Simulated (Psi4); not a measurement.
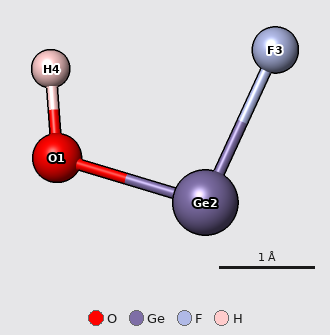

The structure as given in the input (ball-and-stick view, seen at a tilt; atoms are numbered from 1 in the order of the input). Sticks mark near contacts.

Single-point calculation of GeHOF

- system: GeHOF, SMILES [OH][Ge][F]
- method: HF/cc-pVTZ, RHF (Psi4 1.11)

The geometry comes from this level: PBE0-D4/def2-TZVP.

Log:
```
Psi4 1.11 release

   => Loading Basis Set <=

    Name: CC-PVTZ
    Role: ORBITAL
    Keyword: BASIS

         ---------------------------------------------------------
                                   SCF
                              RHF Reference
                        1 Threads,   1525 MiB Core
         ---------------------------------------------------------

  ==> Geometry <==

    Molecular point group: c1
    Full point group: C1

    Geometry (in Bohr), charge = 0, multiplicity = 1:

       Center              X                  Y                   Z               Mass
    ------------   -----------------  -----------------  -----------------  -----------------
         O           -1.263521892839     1.984410392537    -1.782726974834    15.994914619570
         GE          -0.451317612839    -0.344110137463     0.479086225166    73.921177761000
         F            2.811861467161    -0.468454117463    -0.216332984834    18.998403162730
         H            0.149804267161     2.576272612537    -2.768408114834     1.007825032230

  Running in c1 symmetry.

  Rotational constants: A =      0.47511  B =      0.26980  C =      0.17208 [cm^-1]
  Rotational constants: A =  14243.35553  B =   8088.26802  C =   5158.78645 [MHz]
  Nuclear repulsion =  190.671197223140723

  Charge       = 0
  Multiplicity = 1
  Electrons    = 50
  Nalpha       = 25
  Nbeta        = 25

  ==> Algorithm <==

  SCF Algorithm Type is PK.
  DIIS enabled.
  MOM disabled.
  Fractional occupation disabled.
  Guess Type is SAD.
  Energy threshold   = 1.00e-08
  Density threshold  = 1.00e-08
  Integral threshold = 1.00e-12

  ==> Primary Basis <==

  Basis Set: CC-PVTZ
    Blend: CC-PVTZ
    Number of shells: 41
    Number of basis functions: 117
    Number of Cartesian functions: 134
    Spherical Harmonics?: true
    Max angular momentum: 3

  ==> Integral Setup <==

  Using in-core PK algorithm.
   Calculation information:
      Number of atoms:                   4
      Number of AO shells:              41
      Number of primitives:            179
      Number of atomic orbitals:       134
      Number of basis functions:       117

      Integral cutoff                 1.00e-12
      Number of threads:                 1

  Performing in-core PK
  Using 47658312 doubles for integral storage.
  We computed 361133 shell quartets total.
  Whereas there are 371091 unique shell quartets.

  ==> DiskJK: Disk-Based J/K Matrices <==

    J tasked:                  Yes
    K tasked:                  Yes
    wK tasked:                  No
    Memory [MiB]:             1144
    Schwarz Cutoff:          1E-12

  Minimum eigenvalue in the overlap matrix is 2.2665109114E-03.
  Reciprocal condition number of the overlap matrix is 4.5562873221E-04.
    Using symmetric orthogonalization.

  ==> Pre-Iterations <==

  SCF Guess: Superposition of Atomic Densities via on-the-fly atomic UHF (no occupation information).

   -------------------------
    Irrep   Nso     Nmo
   -------------------------
     A        117     117
   -------------------------
    Total     117     117
   -------------------------

  ==> Iterations <==

                        Total Energy        Delta E     RMS |[F,P]|

   @RHF iter SAD: -2245.50557166016233   -2.24551e+03   0.00000e+00
   @RHF iter   1: -2249.68112859793428   -4.17556e+00   1.51351e-02 ADIIS/DIIS
   @RHF iter   2: -2250.23367388753149   -5.52545e-01   9.11168e-03 ADIIS/DIIS
   @RHF iter   3: -2250.42647565620246   -1.92802e-01   6.20259e-04 ADIIS/DIIS
   @RHF iter   4: -2250.42824006721776   -1.76441e-03   2.01962e-04 ADIIS/DIIS
   @RHF iter   5: -2250.42843014365963   -1.90076e-04   4.98036e-05 DIIS
   @RHF iter   6: -2250.42845029157297   -2.01479e-05   9.80985e-06 DIIS
   @RHF iter   7: -2250.42845156332578   -1.27175e-06   3.03764e-06 DIIS
   @RHF iter   8: -2250.42845170549253   -1.42167e-07   1.50523e-06 DIIS
   @RHF iter   9: -2250.42845172704347   -2.15509e-08   4.15070e-07 DIIS
   @RHF iter  10: -2250.42845173067417   -3.63070e-09   1.06481e-07 DIIS
   @RHF iter  11: -2250.42845173091882   -2.44654e-10   2.24090e-08 DIIS
   @RHF iter  12: -2250.42845173093110   -1.22782e-11   4.14423e-09 DIIS
  Energy and wave function converged.

  ==> Post-Iterations <==

    Orbital Energies [Eh]
    ---------------------

    Doubly Occupied:

       1A   -405.272716     2A    -52.176418     3A    -46.263698
       4A    -46.262496     5A    -46.261557     6A    -26.254332
       7A    -20.566509     8A     -7.224152     9A     -5.199824
      10A     -5.195878    11A     -5.192391    12A     -1.684531
      13A     -1.677045    14A     -1.675166    15A     -1.670293
      16A     -1.665431    17A     -1.528182    18A     -1.327194
      19A     -0.740141    20A     -0.673584    21A     -0.629639
      22A     -0.618915    23A     -0.544780    24A     -0.516262
      25A     -0.405955

    Virtual:

      26A      0.033803    27A      0.114112    28A      0.142436
      29A      0.197263    30A      0.254693    31A      0.294937
      32A      0.359527    33A      0.387846    34A      0.406786
      35A      0.423844    36A      0.473490    37A      0.487917
      38A      0.574644    39A      0.616895    40A      0.813029
      41A      0.825927    42A      0.844689    43A      0.929974
      44A      0.937328    45A      1.022663    46A      1.088931
      47A      1.120037    48A      1.183464    49A      1.214335
      50A      1.233834    51A      1.239275    52A      1.303940
      53A      1.363071    54A      1.374627    55A      1.375766
      56A      1.393788    57A      1.399279    58A      1.460495
      59A      1.521067    60A      1.548987    61A      1.668172
      62A      1.695576    63A      1.748409    64A      1.812854
      65A      2.051462    66A      2.172481    67A      2.195499
      68A      2.225364    69A      2.259427    70A      2.341787
      71A      2.361574    72A      2.441940    73A      2.684755
      74A      2.776157    75A      2.885704    76A      2.954330
      77A      3.355197    78A      3.539479    79A      3.576419
      80A      3.825309    81A      4.075576    82A      4.077803
      83A      4.144473    84A      4.326416    85A      4.505256
      86A      4.737988    87A      4.893470    88A      5.198557
      89A      5.224873    90A      5.322134    91A      5.473440
      92A      5.627090    93A      5.645217    94A      5.864838
      95A      5.900157    96A      6.900258    97A      6.966868
      98A      6.994699    99A      7.000840   100A      7.095398
     101A      7.164722   102A      7.419738   103A      7.421587
     104A      7.423631   105A      7.424164   106A      7.446646
     107A      7.451077   108A      7.466895   109A      7.510311
     110A      7.734041   111A      8.921065   112A      8.932206
     113A      9.112703   114A      9.149470   115A      9.264300
     116A     11.674273   117A     11.759256

    Final Occupation by Irrep:
              A
    DOCC [    25 ]
    NA   [    25 ]
    NB   [    25 ]

  @RHF Final Energy: -2250.42845173093110

   => Energetics <=

    Nuclear Repulsion Energy =            190.6711972231407231
    One-Electron Energy =               -3519.7451214973434617
    Two-Electron Energy =                1078.6454725432720352
    Total Energy =                      -2250.4284517309306466

Computation Completed

Properties will be evaluated at   0.000000,   0.000000,   0.000000 [a0]

Properties computed using the SCF density matrix

 Multipole Moments:

 ------------------------------------------------------------------------------------
     Multipole            Electronic (a.u.)      Nuclear  (a.u.)        Total (a.u.)
 ------------------------------------------------------------------------------------

 L = 1.  Multiply by 2.5417464519 to convert [e a0] to [Debye]
 Dipole X            :         -1.1460696            0.9062187           -0.2398509
 Dipole Y            :         -3.2736371            3.2239443           -0.0496928
 Dipole Z            :          3.7598608           -3.6464616            0.1133992
 Magnitude           :                                                    0.2699208

 ------------------------------------------------------------------------------------

	total time  =         16 seconds =       0.27 minutes

  Variable Map:
  ----------------------------------------------------------------------------
  "CURRENT ENERGY"           =>   -2250.428451730931
  "CURRENT REFERENCE ENERGY" =>   -2250.428451730931
  "DD SOLVATION ENERGY"      =>       0.000000000000
  "HF KINETIC ENERGY"        =>    2250.352937417505
  "HF POTENTIAL ENERGY"      =>   -4500.781389148435
  "HF TOTAL ENERGY"          =>   -2250.428451730931
  "HF VIRIAL RATIO"          =>       2.000033556653
  "NUCLEAR REPULSION ENERGY" =>     190.671197223141
  "ONE-ELECTRON ENERGY"      =>   -3519.745121497343
  "PCM POLARIZATION ENERGY"  =>       0.000000000000
  "PE ENERGY"                =>       0.000000000000
  "SCF ITERATION ENERGY"     =>   -2250.428451730931
  "SCF ITERATIONS"           =>      12.000000000000
  "SCF TOTAL ENERGY"         =>   -2250.428451730931
  "TWO-ELECTRON ENERGY"      =>    1078.645472543272

  Array Variable Map:
  ----------------------------------------------------------------------------
  "CURRENT DIPOLE"           =>      -0.239850908560 ... 0.113399195516 1 by 3
  "SCF DIPOLE"               =>      -0.239850908560 ... 0.113399195516 1 by 3
  "SCF TOTAL ENERGIES"       =>   -2245.505571660162 ... -2250.428451730931 1 by 13

    Psi4 run time: 0:00:15.85
```

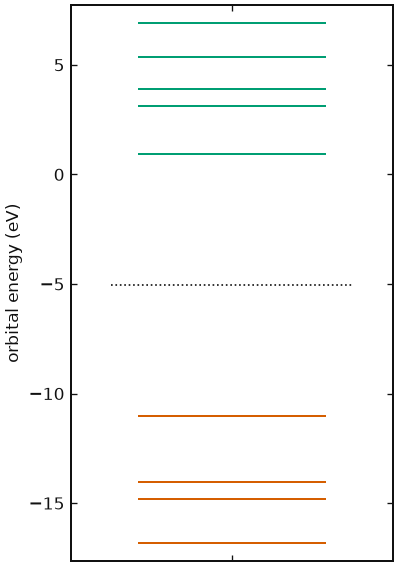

Orbital energies near the frontier; the dotted line parts filled from empty levels, and levels within 0.02 eV of each other stand side by side. Highest filled −11.05 eV, lowest empty 0.92 eV, 11.97 eV apart.

This output came from the following input.

Input file (job.dat):
```
memory 1600 mb

molecule {
  0 1
  O     -1.54900850     1.01894033    -0.72017463
  Ge    -0.73680422    -1.30958020     1.54163857
  F      2.52637486    -1.43392418     0.84621936
  H     -0.13568234     1.61080255    -1.70585577
  units bohr
  symmetry c1
}

set basis cc-pVTZ
set puream true
set scf_type pk
set d_convergence 1e-08
set e_convergence 1e-08

result = energy('scf')
print_variables()
```

Command:
```bash
psi4 -i job.dat -o job.out -n 1
```

Summary:

| quantity | value |
| --- | --- |
| outcome | converged |
| total energy | −2250.428452 hartree |
| basis functions | 117 |
| HOMO | −11.05 eV |
| LUMO | 0.92 eV |
| dipole moment | 0.69 D |
| hardware | 1 thread of Intel Xeon (Sapphire Rapids), 16 GiB of memory available, shared host |
| wall time | 17 s |
| peak memory | 1.4 GiB |
